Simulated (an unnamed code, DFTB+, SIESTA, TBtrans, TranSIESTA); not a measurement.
# Transport through diisocyanobenzene between two C chains (relaxed at zero bias, lead layers held), part 3 of 6

Which level of theory is enough for the transmission of diisocyanobenzene between two C chains (relaxed at zero bias, lead layers held)? The current runs along the third cell vector; the first and last atoms are layers of the leads.

SIESTA 5.4.2, the unnamed code, TranSIESTA 5.4.2, TBtrans 5.4.2 and DFTB+ 25.1 with libNEGF; PBE, numerical atomic orbitals (DZP), PseudoDojo norm-conserving files converted to PSML; other levels are named step by step (the session's first sound run).

So far, transmission at the Fermi level: step 3 (the same cell by plane waves) 0.610.

### Step 5. Self-consistent junction, 0 V, case PBE, DZP

This step: PBE, numerical atomic orbitals (DZP), PseudoDojo norm-conserving files converted to PSML; open system by non-equilibrium Green functions (TranSIESTA 5.4.2).

System of this step: diisocyanobenzene between two C chains as built, then relaxed. The cell holds 30 atoms: 24 C, 2 N and 4 H. Cell: a = 10.816 Å, b = 9.000 Å, c = 29.996 Å, α = 90.0°, β = 90.0°, γ = 90.0°. Regions: left electrode layer, 6 atoms (6 C); scattering region, 18 atoms (12 C, 2 N and 4 H); right electrode layer, 6 atoms (6 C). Vacuum lies along a and b. The structure's axis is c.

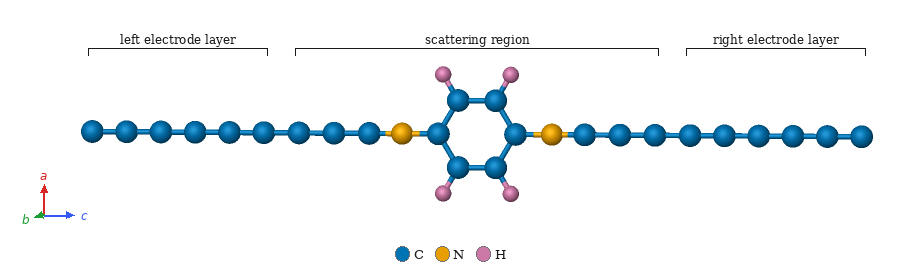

The cell of this step (carbon blue, nitrogen orange, hydrogen pink).

Now the junction itself. A periodic cycle gives a start, then the density is found from Green functions with open boundaries, summed on a complex contour that starts below the deepest valence shell.

The input, DEV.fdf:

```
SystemLabel DEV
NumberOfAtoms 30
NumberOfSpecies 3
%block ChemicalSpeciesLabel
  1 6 C
  2 7 N
  3 1 H
%endblock ChemicalSpeciesLabel
LatticeConstant 1.0 Ang
%block LatticeVectors
  10.816016 0.000000 0.000000
  0.000000 9.000000 0.000000
  0.000000 0.000000 29.995723
%endblock LatticeVectors
AtomicCoordinatesFormat Ang
%block AtomicCoordinatesAndAtomicSpecies
  5.408008 4.500000 0.640000 1
  5.408008 4.500000 1.920000 1
  5.408008 4.500000 3.200000 1
  5.408008 4.500000 4.480000 1
  5.408008 4.500000 5.760000 1
  5.408008 4.500000 7.040000 1
  5.408008 4.500000 8.353635 1
  5.408008 4.500000 9.660385 1
  5.408008 4.499999 10.976126 1
  5.408008 4.499999 12.201990 2
  5.408009 4.499999 13.558008 1
  3.219394 4.499996 13.735765 3
  7.596626 4.500005 13.735764 3
  6.641532 4.500000 14.298170 1
  4.174487 4.499998 14.298172 1
  6.641532 4.499997 15.697554 1
  4.174488 4.500000 15.697556 1
  7.596625 4.499995 16.259959 3
  3.219395 4.500004 16.259962 3
  5.408011 4.499998 16.437721 1
  5.408012 4.499998 17.793696 2
  5.408010 4.499999 19.019651 1
  5.408008 4.500000 20.335314 1
  5.408008 4.500000 21.642092 1
  5.408008 4.500000 22.955723 1
  5.408008 4.500000 24.235723 1
  5.408008 4.500000 25.515723 1
  5.408008 4.500000 26.795723 1
  5.408008 4.500000 28.075723 1
  5.408008 4.500000 29.355723 1
%endblock AtomicCoordinatesAndAtomicSpecies
XC.Functional GGA
XC.Authors PBE
PAO.BasisSize DZP
PAO.EnergyShift 0.01 Ry
PAO.SplitNorm 0.15
Mesh.Cutoff 300 Ry
ElectronicTemperature 300 K
Spin non-polarized
MaxSCFIterations 200
SCF.MustConverge true
SCF.DM.Tolerance 0.002
SCF.H.Tolerance 0.03 eV
TS.SCF.DM.Tolerance 0.0001
TS.SCF.H.Tolerance 2.205e-04 Ry
SCF.Mixer.Method Pulay
SCF.Mixer.Weight 0.1
SCF.Mixer.History 10
WriteMullikenPop 1
%block kgrid.MonkhorstPack
  1 0 0 0.0
  0 1 0 0.0
  0 0 6 0.0
%endblock kgrid.MonkhorstPack
%block TS.Elecs
  Left
  Right
%endblock TS.Elecs
%block TS.Elec.Left
  HS ELEC.TSHS
  DM-init bulk
  chemical-potential Left
  semi-inf-direction -A3
  electrode-position 1
  bulk true
  Eta 0.0001 eV
  Out-of-core true
  tbt.Out-of-core false
%endblock TS.Elec.Left
%block TS.Elec.Right
  HS ELEC.TSHS
  DM-init bulk
  chemical-potential Right
  semi-inf-direction +A3
  electrode-position end -1
  bulk true
  Eta 0.0001 eV
  Out-of-core true
  tbt.Out-of-core false
%endblock TS.Elec.Right
%block TS.ChemPots
  Left
  Right
%endblock TS.ChemPots
%block TS.ChemPot.Left
  mu V/2
  contour.eq
    begin
      C-Left
      T-Left
    end
%endblock TS.ChemPot.Left
%block TS.Contour.C-Left
  part circle
  from -40.0 eV + V/2 to -10 kT + V/2
  points 25
  method g-legendre
%endblock TS.Contour.C-Left
%block TS.Contour.T-Left
  part tail
  from prev to inf
  points 10
  method g-fermi
%endblock TS.Contour.T-Left
%block TS.ChemPot.Right
  mu -V/2
  contour.eq
    begin
      C-Right
      T-Right
    end
%endblock TS.ChemPot.Right
%block TS.Contour.C-Right
  part circle
  from -40.0 eV - V/2 to -10 kT - V/2
  points 25
  method g-legendre
%endblock TS.Contour.C-Right
%block TS.Contour.T-Right
  part tail
  from prev to inf
  points 10
  method g-fermi
%endblock TS.Contour.T-Right
TS.Elecs.Neglect.Principal true
TS.Contours.Eq.Pole 2.5 eV
%block TS.Contours.nEq
  neq
%endblock TS.Contours.nEq
%block TS.Contour.nEq.neq
  part line
  from -|V|/2 - 5 kT to |V|/2 + 5 kT
  delta 0.02 eV
  method mid-rule
%endblock TS.Contour.nEq.neq
SaveElectrostaticPotential true
DM.UseSaveDM true
SolutionMethod transiesta
TS.Voltage 0 eV
TS.SCF.dQ.Converge false
TS.Contours.nEq.Eta 0.005 eV
```

The run is started by

```sh
$ OMP_NUM_THREADS=1 mpirun -n 2 siesta DEV.fdf > dzp.scf0.out
```

Log:

```text
[set-up: chosen lines alone; mixer, timer, moment and ruler lines and repeats of a warning are left out throughout]
                           *  WELCOME TO SIESTA  *
reinit: Reading from file DEV.fdf
reinit: System Label: DEV
# WARNING: This information might be incomplete!
siesta: System type = chain
initatomlists: Number of atoms, orbitals, and projectors:     30   358   228
redata: Spin configuration                          = none
redata: Mesh Cutoff                                 =   300.0000 Ry
redata: Max. number of SCF Iter                     =      200
Total number of electrons:   110.000000
siesta: k-grid: Number of k-points = 4
ts: Voltage                                         =    0.0000 Volts
ts: Electronic temperature                          =  300.000000 K
ts: Solution method                                 =    BTD
ts:           >> Electrodes <<
ts: >> Left
ts:   Semi-infinite direction for electrode         = negative wrt. E3
ts:   Chemical shift                                =    0.000000 eV
ts:   Electronic temperature                        =  300.000000 K
ts:   Bulk H, S in electrode region                 =    T
ts: >> Right
ts:   Semi-infinite direction for electrode         = positive wrt. E3
ts:   Chemical shift                                =    0.000000 eV
ts:   Electronic temperature                        =  300.000000 K
ts:   Bulk H, S in electrode region                 =    T
ts:            >> Residual contour <<
ts:    Number of poles                              =   16
ts:          >> Equilibrium contour <<
 Left principal cell is perfect!
 Right principal cell is perfect!
Attempting to read DM, EDM from TSDE file... Failed...
Attempting to read DM from file... Failed...
transiesta: Initialization run using siesta
InitMesh: MESH = 120 x 96 x 320 = 3686400
InitMesh: Mesh cutoff (required, used) =   300.000   314.456 Ry
[...]
iscf     Eharris(eV)        E_KS(eV)     FreeEng(eV)     dDmax    Ef(eV) dHmax(eV)
   scf:    1    -4539.408241    -4522.121150    -4522.162130  1.938602 -5.958665  8.538212
   scf:    2    -4528.822469    -4527.390989    -4527.430548  0.042295 -5.980122  4.422342
   scf:    3    -4528.662375    -4528.050707    -4528.090043  0.011503 -5.811760  3.507861
   scf:    4    -4530.353678    -4529.467332    -4529.506099  0.054058 -5.137650  1.535393
   scf:    5    -4529.779889    -4529.673751    -4529.712294  0.033411 -4.763136  0.409420
   scf:    6    -4529.725792    -4529.714869    -4529.754042  0.008108 -4.722510  0.485049
   scf:    7    -4529.722928    -4529.724192    -4529.763236  0.003142 -4.707869  0.164507
   scf:    8    -4529.724028    -4529.725663    -4529.764689  0.002119 -4.720006  0.164472
   scf:    9    -4529.727579    -4529.726836    -4529.765810  0.001226 -4.722840  0.056885
   scf:   10    -4529.726947    -4529.727012    -4529.765973  0.000837 -4.724277  0.034339
   scf:   11    -4529.727072    -4529.727062    -4529.766036  0.000524 -4.727268  0.004276
SCF Convergence by DM+H criterion
max |DM_out - DM_in|         :     0.0005239443
max |H_out - H_in|      (eV) :     0.0042760892
SCF cycle converged after 11 iterations
[...]
*  WELCOME TO TRANSIESTA  *
[...]
transiesta: Initializing bulk DM in electrodes.
[...]
transiesta: Charge distribution, target =    110.00000
Total charge                  [Q]  :    109.83482
Device                        [D]  :     60.23986
Left                          [E1] :    22.36502
Left                 / device [C1] :     1.61495
Right                         [E2] :    22.36502
Right                / device [C2] :     1.61499
Other                         [O]  :      1.63498
Excess charge                [dQ]  : -1.65182E-01
ts-q:         D        E1        C1        E2        C2         dQ
ts-q:    59.957    22.365     1.563    22.365     1.562 -0.554E+00
[...]
iscf     Eharris(eV)        E_KS(eV)     FreeEng(eV)     dDmax    Ef(eV) dHmax(eV)
ts-scf:    1    -5740.515562    -5748.624916    -5748.624916  0.227595 -4.727268  3.316828
ts-q:    60.892    22.365     1.735    22.365     1.735  0.728E+00
ts-scf:    2    -5783.524988    -5768.183200    -5768.183200  0.532917 -4.727268  4.931309
ts-q:    60.369    22.365     1.691    22.365     1.691  0.116E+00
ts-scf:    3    -5751.669759    -5760.366150    -5760.366150  0.398877 -4.727268  1.153459
ts-q:    60.219    22.365     1.655    22.365     1.655 -0.107E+00
ts-scf:    4    -5753.313038    -5756.929518    -5756.929518  0.092016 -4.727268  0.263403
ts-q:    60.234    22.365     1.658    22.365     1.659 -0.835E-01
ts-scf:    5    -5757.917809    -5757.421126    -5757.421126  0.013426 -4.727268  0.092377
ts-q:    60.261    22.365     1.664    22.365     1.664 -0.460E-01
ts-scf:    6    -5758.922010    -5758.168359    -5758.168359  0.025261 -4.727268  0.248751
ts-q:    60.243    22.365     1.659    22.365     1.661 -0.716E-01
ts-scf:    7    -5757.329696    -5757.754001    -5757.754001  0.012502 -4.727268  0.095695
ts-q:    60.147    22.365     1.635    22.365     1.634 -0.220E+00
ts-scf:    8    -5752.701607    -5755.284319    -5755.284319  0.051186 -4.727268  0.917689
ts-q:    60.260    22.365     1.665    22.365     1.665 -0.452E-01
ts-scf:    9    -5761.172513    -5758.239772    -5758.239772  0.063491 -4.727268  0.246262
ts-q:    60.264    22.365     1.664    22.365     1.664 -0.421E-01
ts-scf:   10    -5758.244235    -5758.241569    -5758.241569  0.002940 -4.727268  0.254520
ts-q:    60.241    22.365     1.663    22.365     1.663 -0.688E-01
ts-scf:   11    -5757.464264    -5757.858233    -5757.858233  0.012111 -4.727268  0.091986
ts-q:    60.244    22.365     1.660    22.365     1.660 -0.696E-01
ts-scf:   12    -5757.730611    -5757.794620    -5757.794620  0.006504 -4.727268  0.071912
ts-q:    60.232    22.365     1.658    22.365     1.658 -0.872E-01
ts-scf:   13    -5757.197985    -5757.499579    -5757.499579  0.007240 -4.727268  0.046108
ts-q:    60.237    22.365     1.659    22.365     1.659 -0.799E-01
ts-scf:   14    -5757.754019    -5757.625683    -5757.625683  0.003205 -4.727268  0.003936
ts-q:    60.237    22.365     1.659    22.365     1.659 -0.805E-01
ts-scf:   15    -5757.606387    -5757.616131    -5757.616131  0.000222 -4.727268  0.000116
ts-q:    60.237    22.365     1.659    22.365     1.659 -0.806E-01
ts-scf:   16    -5757.614888    -5757.615515    -5757.615515  0.000021 -4.727268  0.000301
SCF Convergence by DM+H criterion
max |DM_out - DM_in|         :     0.0000207313
max |H_out - H_in|      (eV) :     0.0003007186
     Q(TS) - Q(dev)          :    -0.0805514194
SCF cycle converged after 16 iterations
[...]
siesta: E_KS(eV) =            -4529.6095
[...]
Max    1.959965    constrained
[...]
Max    0.352768    constrained
[...]
transiesta: Charge distribution, target =    110.00000
Total charge                  [Q]  :    109.91945
Device                        [D]  :     60.23654
Left                          [E1] :    22.36502
Left                 / device [C1] :     1.65893
Right                         [E2] :    22.36502
Right                / device [C2] :     1.65896
Other                         [O]  :      1.63498
Excess charge                [dQ]  : -8.05514E-02
[...]
siesta: Final energy (eV):
siesta:  Band Struct. =   -1484.622051
siesta:       Kinetic =    3071.937593
siesta:       Hartree =    7167.906380
siesta:         Edftu =       0.000000
siesta:       Eso     =       0.000000
siesta:    Ext. field =       0.000000
siesta:         Exch. =   -1446.040212
siesta:         Corr. =    -129.911284
siesta:     Bulk bias =       0.000000
siesta:   Exch.-corr. =   -1575.951496
siesta:  Ion-electron =  -17166.236086
siesta:       Ion-ion =    3972.734091
siesta:       Ekinion =       0.000000
siesta: D3 dispersion =       0.000000
siesta:         Total =   -4529.609518
ts:         E-dN  =       0.000000
ts:     Band Stru =    -888.288833
ts:       Kinetic =    1781.591443
ts:      Ion-elec =  -17103.895933
ts:         Total =   -5757.615515
siesta:         Fermi =      -4.727268
siesta: Atomic forces (eV/Ang):
siesta:      1   -0.000000    0.000000    0.002991
siesta:      2   -0.000000    0.000000    0.010050
siesta:      3   -0.000000   -0.000000   -0.001737
siesta:      4    0.000000   -0.000000   -0.050144
siesta:      5    0.000000   -0.000000    0.149121
siesta:      6    0.000000    0.000000    1.959620
siesta:      7   -0.000000   -0.000000    0.352279
siesta:      8   -0.000000   -0.000001   -0.033142
siesta:      9    0.000001    0.000002    0.074338
siesta:     10   -0.000002    0.000001   -0.177180
siesta:     11    0.000004   -0.000002    0.121009
siesta:     12    0.001652    0.000005    0.021228
siesta:     13   -0.001670   -0.000009    0.021224
siesta:     14   -0.042075    0.000003   -0.056672
siesta:     15    0.042088    0.000002   -0.056680
siesta:     16   -0.041977    0.000004    0.056370
siesta:     17    0.041985   -0.000001    0.056374
siesta:     18   -0.001654    0.000004   -0.021205
siesta:     19    0.001642   -0.000007   -0.021224
siesta:     20   -0.000024    0.000001   -0.121767
siesta:     21    0.000002    0.000001    0.185513
siesta:     22   -0.000002   -0.000000   -0.085212
siesta:     23    0.000002   -0.000001    0.037950
siesta:     24    0.000001   -0.000000   -0.352768
siesta:     25   -0.000001    0.000000   -1.959965
siesta:     26    0.000000    0.000000   -0.149200
siesta:     27   -0.000000    0.000000    0.050114
siesta:     28    0.000000   -0.000000    0.001737
siesta:     29    0.000000   -0.000000   -0.010043
siesta:     30    0.000000   -0.000000   -0.002981
siesta: ----------------------------------------
siesta:    Tot   -0.000030    0.000001   -0.000001
[...]
WARNING: BASIS_ENTHALPY and BASIS_HARRIS_ENTHALPY files are deprecated. They will be removed in future releases.
[...]
Mulliken Atomic Populations:
Atom #   charge [q] valence [e]  Species
     1    -0.000000    4.000000  C
     2     0.000000    4.000000  C
     3     0.000004    3.999996  C
     4    -0.000536    4.000536  C
     5    -0.012917    4.012917  C
     6     0.001473    3.998527  C
     7    -0.039228    4.039228  C
     8    -0.096094    4.096094  C
     9    -0.233642    4.233642  C
    10     0.569183    4.430817  N
    11    -0.124809    4.124809  C
    12    -0.216309    1.216309  H
    13    -0.216309    1.216309  H
    14     0.204737    3.795263  C
    15     0.204738    3.795262  C
    16     0.204740    3.795260  C
    17     0.204740    3.795260  C
    18    -0.216309    1.216309  H
    19    -0.216309    1.216309  H
    20    -0.124828    4.124828  C
    21     0.569109    4.430891  N
    22    -0.233592    4.233592  C
    23    -0.096091    4.096091  C
    24    -0.039209    4.039209  C
    25     0.001454    3.998546  C
    26    -0.012913    4.012913  C
    27    -0.000535    4.000535  C
    28     0.000004    3.999996  C
    29    -0.000000    4.000000  C
    30     0.000000    4.000000  C
--------------------
 Total     0.080551
[...]
dhscf: Vacuum level (max, mean) =   -0.087557   -0.367089 eV
[...]
Job completed
Job completed
```

Numbers from this step:

| Item | Value |
| --- | --- |
| orbitals | 358 |
| excess charge of the open region | -0.0806 e |

The open region is not held to a fixed charge; it ends 0.081 electron under neutrality, which can shift levels.

(Part 3 of 6 ends here.)

[Logs are printed without paths, hosts, clocks, repeated set-up lines and the standing remarks that a program may print on its own settings, such as how far it seeks lower states.]

[Hosts, paths, dates, database ids (printed as entryN), source tags and the programs' standing remarks are cut or masked in the printed files.]

[The hand estimate by Mott's formula is printed only where it lies within 25 % of the full integral.]
